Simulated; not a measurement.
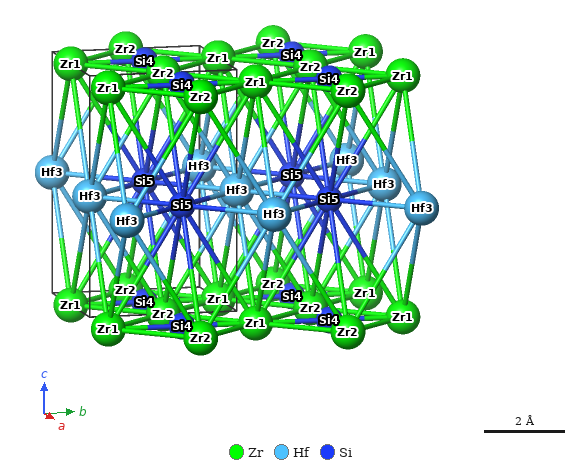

This is the input geometry for a relaxation of a crystal of HfZr$_{2}$Si$_{2}$ (a generated structure, set up in P4/mmm) (coarse preliminary run). Style: ball-and-stick. Shown: the cell of the calculation, repeated 2 × 2 × 1 with one cell outlined, slightly off an axis.

These are results of an electronic-structure code, DFT PBE, scalar-relativistic, plane waves, PAW, not measurements.

Input
```yaml
crystal:
  lattice:
    - [3.83775233, 0.0, 0.0]
    - [0.0, 3.83775233, 0.0]
    - [0.0, 0.0, 6.17747509]
  atoms:
    - { symbol: Zr, position: [0.5, 0.0, 0.0] }
    - { symbol: Zr, position: [0.0, 0.5, 0.0] }
    - { symbol: Hf, position: [0.0, 0.0, 0.5] }
    - { symbol: Si, position: [0.5, 0.5, 0.0] }
    - { symbol: Si, position: [0.5, 0.5, 0.5] }
basis:
  ecutwfc: 420
kpoints:
  mp_grid: { grid: [4, 4, 4] }
hamiltonian:
  xc: pbe
scf:
  occupations: { method: gaussian, width: 0.1 }
  lower_state_search: "off"
output:
  forces: true
  stress: true
  eigenvalues: true
relax:
  adjacent_minimum: "off"
  f_tol: 0.04
  max_steps: 70
  cell: { stress_tol: 0.4 }
```

Launched with:
```bash
dft run input.yaml --threads 1 --pin off --max-ram 2560MiB --backend cpu --events-out ev --progress --plain --runs-dir out
```

Q: Predict the outcome.

A: After 10 accepted moves (12 points after the start) the energy has fallen by 2868 meV per atom. All forces vanish by symmetry, so only the cell relaxes. The pressure goes from 63.60 to −0.04 GPa. The SCF was repeated twice at an unchanged geometry on a basis and grid sized afresh for the cell, which shifted the energy by 43.1 meV per atom at most. No atom moves by more than 0.005 Å relative to the cell. The drawn cell changes as follows: a = b 3.838 → 4.941 Å (+28.7 %), c 6.177 → 4.484 Å (−27.4 %); the volume changes by +20.3 %. Some distances before and after: Si4–Si5 3.089 → 2.242 Å, Zr1–Zr2 2.714 → 3.494 Å, Hf3–Si5 2.714 → 3.494 Å, Zr1–Si4 1.919 → 2.470 Å. New near contacts form, among them: Si4–Si5 (3.09 → 2.24 Å). The space group stays P4/mmm (No. 123).

Final geometry:

```
CELL_PARAMETERS angstrom
4.94079 0.00000 0.00000
0.00000 4.94079 0.00000
0.00000 0.00000 4.48403
ATOMIC_POSITIONS crystal
Zr 0.50000 0.00000 0.00000
Zr 0.00000 0.50000 0.00000
Hf 0.00000 0.00000 0.50000
Si 0.50000 0.50000 0.00000
Si 0.50000 0.50000 0.50000
```

The end point in the same view:

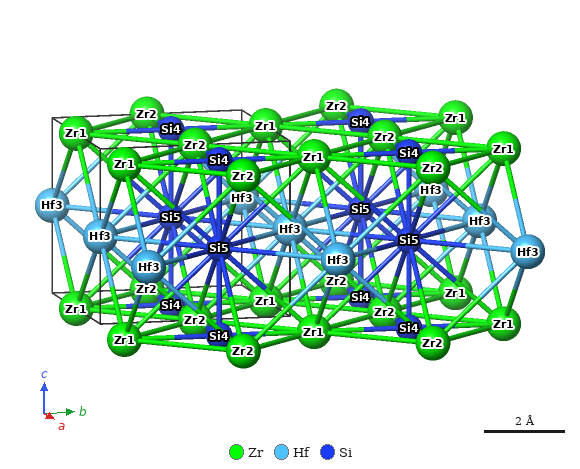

Limits of the set-up: the k-point mesh may be coarse for a cell with partly filled bands.

The PBE cell relaxation behind this (5 atoms in its input) took 2.5 min of wall time on one thread of Intel Xeon at 2.5 GHz (Skylake/Cascade Lake), with a peak memory of 0.45 GiB. The host was shared with other jobs. The program was a development build.
